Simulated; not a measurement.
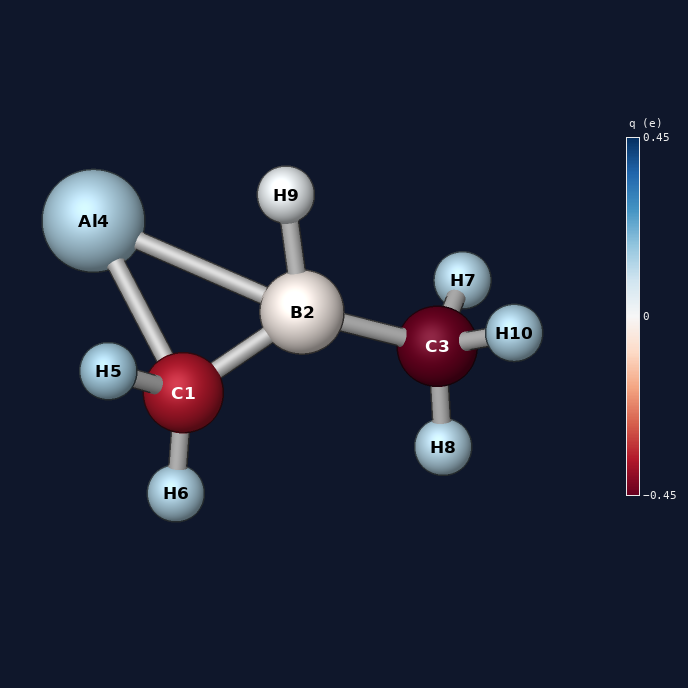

Atoms are coloured by their Mulliken charges. The computed structure is the end point of a PBE0-D4/def2-TZVP optimisation. No frequency run is at hand to confirm it as a minimum. Properties computed with RKS PBE0-D4/def2-TZVP.

Q: Which atom carries the highest charge (most positive or least negative)?

A: H5 (0.15 e).

Q: And the lowest?

A: C3 (−0.45 e).

List the Mulliken charges.

```csv
atom,value (e)
C1,−0.36
B2,−0.03
C3,−0.45
Al4,0.13
H5,0.15
H6,0.13
H7,0.13
H8,0.13
H9,0.02
H10,0.14
```

Mulliken values depend strongly on the basis set and can even reverse the polarity of a bond.

Timing: the PBE0-D4/def2-TZVP run behind this (10 atoms in its input) took 71 s of wall time on 2 threads of Intel Xeon Platinum 8259CL. The host was shared, so the time is rough. The program was a development build.
